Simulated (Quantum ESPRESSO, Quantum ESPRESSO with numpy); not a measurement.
# MgHgSe2 (invented, CuAu-ordered zincblende type): band edges, effective masses and transport, part 7 of 7

How do electrons and holes move in MgHgSe2 (invented, CuAu-ordered zincblende type)? Find the band edges, their curvature and the transport coefficients against doping.

Quantum ESPRESSO 7.5; DFT PBE, scalar-relativistic, plane waves, GBRV ultrasoft pseudopotentials.

So far. Step 6 (Bands along a path): On this path the gap is direct, 0.53 eV, with the valence top at Γ and the conduction bottom at Γ. Step 7 (Curvature at the band edges): The refined gap is 0.529 eV, within a few meV of the value on the ground-state mesh. Spin–orbit coupling is left out, and with these heavy atoms it can move the edges and change the masses.

**8. Boltzmann transport at constant relaxation time (continued)**

Rigid bands, constant relaxation time; rows that the mesh does not resolve are left out; y agrees with x. Transport, by row, the first 40 of 41 rows:

| T (K) | doping (cm^-3, + holes) | mu - E_VBM (eV) | S x (uV/K) | S z (uV/K) | sigma/tau x (1/(Ω m s)) | sigma/tau z (1/(Ω m s)) | kappa_e/tau x (W/(m K s)) | kappa_e/tau z (W/(m K s)) | S² sigma/tau x (W/(m K² s)) | S² sigma/tau z (W/(m K² s)) | R_H, B along z (cm³/C) | Lorenz number (1e-8 V²/K²) | conductivity mass (m_e) | minority/majority carriers | mean S with tau ~ 1/DOS (uV/K) |
| --- | --- | --- | --- | --- | --- | --- | --- | --- | --- | --- | --- | --- | --- | --- | --- |
| 300 | -1.00e21 | 1.759 | -18.2 | -18.9 | 6.59e19 | 6.18e19 | 4.84e14 | 4.52e14 | 2.19e10 | 2.21e10 | -0.00537 | 2.44 | 0.437 | 1.60e-31 | 2.8 |
| 300 | -3.00e20 | 1.394 | -12.5 | -15.5 | 2.75e19 | 2.45e19 | 2.02e14 | 1.78e14 | 4.32e9 | 5.89e9 | -0.0202 | 2.44 | 0.319 | 7.10e-25 | 3.2 |
| 300 | -1.00e20 | 1.076 | -19.4 | -20.9 | 1.38e19 | 1.14e19 | 1.03e14 | 8.50e13 | 5.22e9 | 5.01e9 | -0.0627 | 2.47 | 0.216 | 4.70e-19 | 1.2 |
| 300 | -3.00e19 | 0.8354 | -34.3 | -36.1 | 6.13e18 | 4.76e18 | 4.29e13 | 3.44e13 | 7.20e9 | 6.19e9 | -0.208 | 2.35 | 0.149 | 1.70e-14 | -7.3 |
| 300 | 1.00e17 | 0.1635 | 770.8 | 760.8 | 3.10e15 | 2.58e15 | 1.96e10 | 1.74e10 | 1.84e9 | 1.49e9 | 101 | 2.15 | 0.964 | 4.70e-6 | 688.3 |
| 300 | 1.00e18 | 0.1039 | 572.6 | 562.8 | 3.10e16 | 2.57e16 | 1.94e11 | 1.72e11 | 1.02e10 | 8.15e9 | 10.1 | 2.13 | 0.964 | 4.70e-8 | 500 |
| 300 | 3.00e18 | 0.0752 | 478.3 | 468.7 | 9.30e16 | 7.71e16 | 5.82e11 | 5.17e11 | 2.13e10 | 1.69e10 | 3.36 | 2.13 | 0.964 | 5.10e-9 | 405.8 |
| 300 | 1.00e19 | 0.0429 | 375.7 | 366.9 | 3.10e17 | 2.56e17 | 1.95e12 | 1.73e12 | 4.38e10 | 3.44e10 | 0.994 | 2.14 | 0.964 | 4.40e-10 | 303.3 |
| 300 | 3.00e19 | 0.0114 | 284.4 | 277.9 | 9.33e17 | 7.57e17 | 5.94e12 | 5.21e12 | 7.55e10 | 5.85e10 | 0.319 | 2.17 | 0.967 | 4.30e-11 | 212.4 |
| 300 | 1.00e20 | -0.0296 | 192.5 | 192.4 | 3.10e18 | 2.44e18 | 2.04e13 | 1.74e13 | 1.15e11 | 9.03e10 | 0.0854 | 2.25 | 0.98 | 2.70e-12 | 122.2 |
| 300 | 3.00e20 | -0.0805 | 127.2 | 133.4 | 8.92e18 | 7.07e18 | 6.14e13 | 4.99e13 | 1.44e11 | 1.26e11 | 0.023 | 2.31 | 1.02 | 1.20e-13 | 63.7 |
| 300 | 1.00e21 | -0.1639 | 76.7 | 77.3 | 2.74e19 | 2.31e19 | 1.93e14 | 1.53e14 | 1.61e11 | 1.38e11 | 0.00474 | 2.31 | 1.09 | 1.50e-15 | 36.8 |
| 600 | -3.00e20 | 1.384 | -29.3 | -32.2 | 2.74e19 | 2.43e19 | 4.17e14 | 3.71e14 | 2.34e10 | 2.52e10 | -0.0203 | 2.54 | 0.321 | 1.50e-12 | 10.4 |
| 600 | -1.00e20 | 1.067 | -38.9 | -42.5 | 1.37e19 | 1.13e19 | 1.96e14 | 1.64e14 | 2.07e10 | 2.04e10 | -0.0631 | 2.39 | 0.218 | 2.10e-9 | -0.8 |
| 600 | -3.00e19 | 0.8227 | -68.1 | -70 | 5.87e18 | 4.63e18 | 7.94e13 | 6.37e13 | 2.72e10 | 2.27e10 | -0.213 | 2.26 | 0.155 | 7.90e-7 | -15.9 |
| 600 | -1.00e19 | 0.6766 | -116.3 | -116.2 | 2.40e18 | 1.88e18 | 3.00e13 | 2.38e13 | 3.24e10 | 2.54e10 | -0.639 | 2.09 | 0.126 | 4.00e-5 | -47.9 |
| 600 | -3.00e18 | 0.5711 | -193.9 | -192.9 | 8.04e17 | 6.35e17 | 9.37e12 | 7.45e12 | 3.02e10 | 2.36e10 | -2.13 | 1.95 | 0.113 | 0.001 | -125 |
| 600 | -1.00e18 | 0.5004 | -277 | -275.6 | 2.82e17 | 2.23e17 | 3.51e12 | 2.80e12 | 2.16e10 | 1.70e10 | -6.29 | 2.08 | 0.109 | 0.012 | -211.1 |
| 600 | -1.00e17 | 0.4041 | -367 | -364.9 | 5.26e16 | 4.18e16 | 2.89e12 | 2.30e12 | 7.08e9 | 5.56e9 | -32.7 | 9.17 | - | 0.44 | -359.6 |
| 600 | 1.00e17 | 0.3612 | -243.3 | -240 | 2.75e16 | 2.19e16 | 4.79e12 | 3.81e12 | 1.63e9 | 1.26e9 | -52 | 29 | - | 0.44 | -429.4 |
| 600 | 1.00e18 | 0.2714 | 530.9 | 529.9 | 3.33e16 | 2.68e16 | 4.16e12 | 3.27e12 | 9.38e9 | 7.51e9 | -1.15 | 20.7 | 0.919 | 0.014 | -509.3 |
| 600 | 3.00e18 | 0.2151 | 576.6 | 573.4 | 8.82e16 | 7.09e16 | 2.56e12 | 1.96e12 | 2.93e10 | 2.33e10 | 1.95 | 4.77 | 1.03 | 0.0016 | -190.2 |
| 600 | 1.00e19 | 0.1524 | 491.9 | 488.5 | 2.89e17 | 2.33e17 | 4.20e12 | 3.11e12 | 7.00e10 | 5.55e10 | 0.685 | 2.37 | 1.04 | 1.40e-4 | 311.4 |
| 600 | 3.00e19 | 0.0941 | 400.3 | 397 | 8.64e17 | 6.95e17 | 1.14e13 | 8.39e12 | 1.38e11 | 1.09e11 | 0.228 | 2.15 | 1.05 | 1.50e-5 | 301.3 |
| 600 | 1.00e20 | 0.0267 | 301.4 | 298.3 | 2.86e18 | 2.29e18 | 3.76e13 | 2.71e13 | 2.60e11 | 2.04e11 | 0.0653 | 2.13 | 1.06 | 1.20e-6 | 213.5 |
| 600 | 3.00e20 | -0.0432 | 218.5 | 214.5 | 8.40e18 | 6.75e18 | 1.11e14 | 7.75e13 | 4.01e11 | 3.10e11 | 0.0194 | 2.12 | 1.08 | 1.10e-7 | 136.3 |
| 600 | 1.00e21 | -0.142 | 142.9 | 131.4 | 2.66e19 | 2.13e19 | 3.54e14 | 2.34e14 | 5.42e11 | 3.67e11 | 0.00451 | 2.11 | 1.14 | 4.70e-9 | 73.4 |
| 900 | -1.00e20 | 1.051 | -59.6 | -64.6 | 1.34e19 | 1.11e19 | 2.83e14 | 2.39e14 | 4.74e10 | 4.63e10 | -0.0643 | 2.36 | 0.224 | 5.60e-6 | -3.8 |
| 900 | -3.00e19 | 0.8011 | -100.7 | -103.9 | 5.56e18 | 4.42e18 | 1.08e14 | 8.82e13 | 5.64e10 | 4.77e10 | -0.217 | 2.17 | 0.163 | 4.70e-4 | -31.7 |
| 900 | -1.00e19 | 0.6454 | -159.9 | -161.3 | 2.23e18 | 1.76e18 | 4.28e13 | 3.46e13 | 5.69e10 | 4.57e10 | -0.645 | 2.15 | 0.138 | 0.01 | -83.9 |
| 900 | -3.00e18 | 0.5316 | -222.9 | -223.9 | 8.34e17 | 6.58e17 | 2.64e13 | 2.07e13 | 4.15e10 | 3.30e10 | -1.84 | 3.51 | - | 0.13 | -170 |
| 900 | -1.00e18 | 0.4777 | -232.9 | -235 | 4.88e17 | 3.85e17 | 3.14e13 | 2.40e13 | 2.65e10 | 2.13e10 | -3.08 | 7.08 | - | 0.48 | -224.4 |
| 900 | -1.00e17 | 0.4505 | -214.5 | -217.9 | 3.75e17 | 2.96e17 | 3.75e13 | 2.85e13 | 1.72e10 | 1.40e10 | -3.84 | 11 | - | 0.93 | -257.1 |
| 900 | 1.00e17 | 0.4444 | -206.6 | -210.5 | 3.55e17 | 2.80e17 | 3.92e13 | 2.97e13 | 1.51e10 | 1.24e10 | -4 | 12.1 | - | 0.93 | -264.6 |
| 900 | 1.00e18 | 0.4184 | -151.8 | -158 | 2.86e17 | 2.25e17 | 4.70e13 | 3.55e13 | 6.58e9 | 5.62e9 | -4.51 | 18.1 | - | 0.49 | -302.8 |
| 900 | 3.00e18 | 0.3721 | 43.5 | 31.6 | 2.28e17 | 1.78e17 | 5.83e13 | 4.40e13 | 4.31e8 | 1.78e8 | -3.89 | 28.1 | - | 0.15 | -345.6 |
| 900 | 1.00e19 | 0.2897 | 408.7 | 392.9 | 3.20e17 | 2.48e17 | 4.52e13 | 3.39e13 | 5.35e10 | 3.83e10 | -0.363 | 15.5 | 0.97 | 0.019 | -378.7 |
| 900 | 3.00e19 | 0.2048 | 449.8 | 434.6 | 8.20e17 | 6.33e17 | 3.02e13 | 2.10e13 | 1.66e11 | 1.20e11 | 0.135 | 3.98 | 1.12 | 0.0021 | -176.1 |
| 900 | 1.00e20 | 0.1084 | 367 | 351.5 | 2.66e18 | 2.05e18 | 5.26e13 | 3.31e13 | 3.59e11 | 2.54e11 | 0.0516 | 2.08 | 1.15 | 1.90e-4 | 163.9 |
| 900 | 3.00e20 | 0.0145 | 279.6 | 262.7 | 7.87e18 | 6.02e18 | 1.43e14 | 8.72e13 | 6.15e11 | 4.16e11 | 0.0164 | 1.9 | 1.16 | 1.80e-5 | 177.2 |

Mean of the diagonal. Table of Seebeck coefficient by p-type doping:

| p-type doping (cm^-3) | 300 K (μV/K) | 600 K (μV/K) | 900 K (μV/K) |
| --- | --- | --- | --- |
| 1.0e17 | 768 | -242 | -208 |
| 1.0e18 | 569 | 531 | -154 |
| 3.0e18 | 475 | 576 | 39.5 |
| 1.0e19 | 373 | 491 | 403 |
| 3.0e19 | 282 | 399 | 445 |
| 1.0e20 | 192 | 300 | 362 |
| 3.0e20 | 129 | 217 | 274 |
| 1.0e21 | 76.9 | 139 | 184 |

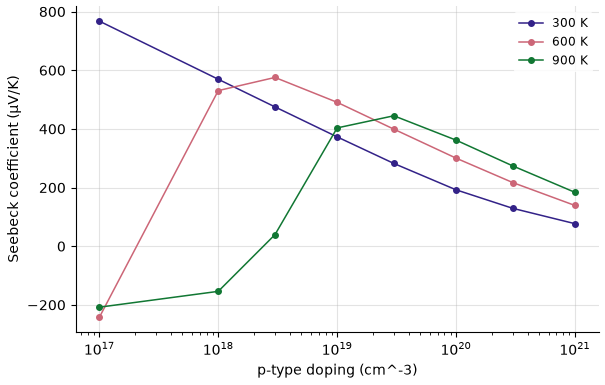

Seebeck coefficient, plotted against p-type doping.

The density of states has structure finer than the step of the table below, so its rows give means over 0.25 eV, whole bins alone (the curve runs from -1.5 to 2.02 eV). Peaks (eV: height): -1.280: 5.79, -0.400: 5.76.

Density of states against energy, zero at the valence-band maximum; means over each step:

| energy (eV) | density of states (states/eV/cell) |
| --- | --- |
| -1.25 | 5.42 |
| -1.00 | 3.76 |
| -0.75 | 3.38 |
| -0.50 | 4.00 |
| -0.25 | 2.13 |
| 0.00 | 0.247 |
| 0.25 | 0 |
| 0.50 | 0.00178 |
| 0.75 | 0.0155 |
| 1.00 | 0.0377 |
| 1.25 | 0.0742 |
| 1.50 | 0.157 |
| 1.75 | 0.378 |

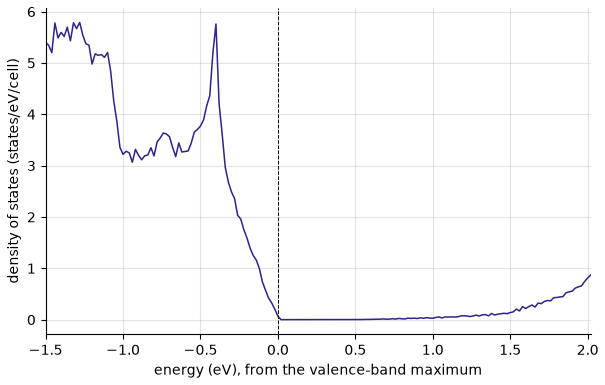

Density of states against energy.

The hot, lightly doped rows show conduction by both carriers. Its onset is set by the gap, which a semilocal level does not get right.

Settings: bands on 14×14×10 points, 1385 star functions (5 a point), sums on 81×81×60; no shift of the gap.

The thermal density-of-states mass of electrons, 0.088 mₑ, differs from 0.072 mₑ from the curvature and the valley count: the sum on the mesh is rough for so light a band.

**9. What came out**

```yaml
gap: 0.529 eV, direct
valence_band_maximum: Γ
conduction_band_minimum: Γ
electron_masses_m: 0.0635, 0.0635, 0.0935
hole_masses_along_100_from_the_top_branch_down_m: 3.3, 0.0632
hole_masses_along_001_from_the_top_branch_down_m: 0.92, 0.92
seebeck_coefficient_at_300_k_p_type_1e19_cm_minus3_x_y_z: 376, 376, 367 µV/K
```

In words: MgHgSe2 (invented, CuAu-ordered zincblende type) has a direct gap of 0.53 eV at this level, from Γ to Γ, with conductivity masses of 0.071 mₑ (from the curvature) for electrons and 0.96 mₑ (thermal average) for holes. It turns non-parabolic quickly (1.6 per eV), so the mass rises with filling. The valence top is 2-fold degenerate, so holes have several branches whose masses depend on direction. At 1e20 cm⁻³ and 300 K the power factor over τ is larger for holes, by a factor of 21; equal relaxation times are assumed, which favours heavy bands. At low doping and high temperature, carriers excited across this gap cut the Seebeck coefficient and raise the Lorenz number. Between 1e17 and 1e18 cm⁻³ the Seebeck coefficient of holes falls by 198 µV/K, the (k/e) ln 10 = 198 µV/K a decade of a non-degenerate gas. Semilocal functionals usually give gaps that are too small, and light masses that are too light along with them. Spin–orbit coupling is left out, which can shift and split bands of the heavier elements. The structure was built on a prototype and is not known to exist; its stability against other structures was not tested.

Measured cost of this study's runs, whether or not they are used above (Quantum ESPRESSO's pw.x, PBE, MgHgSe2, 4 atoms, cutoff 45 Ry), all on 4 MPI ranks of Intel Xeon Platinum 8488C (Sapphire Rapids), shared host:

| run | k-mesh | dense mesh | runs | wall time |
| --- | --- | --- | --- | --- |
| SCF | 4×4×4 | – | 1 | 12 s |
| cell relaxation | 6×6×4 | – | 1 | 3.4 min |
| SCF | 6×6×4 | – | 1 | 22 s |
| states at fixed density | 14×14×10 | 14×14×10 | 1 | 75 s |
| bands at fixed density | – | – | 2 | 29 to 91 s each |

Each time is that of one step. Some steps read the files of earlier runs, which need not all be listed here.

[Launcher and loader lines and one remark on files are left out of these logs.]

[Logs are printed without paths, hosts, clocks, repeated set-up lines and the standing remarks that a program may print on its own settings, such as how far it seeks lower states.]

[Hosts, paths, dates, database ids (printed as entryN), source tags and the programs' standing remarks are cut or masked in the printed files.]
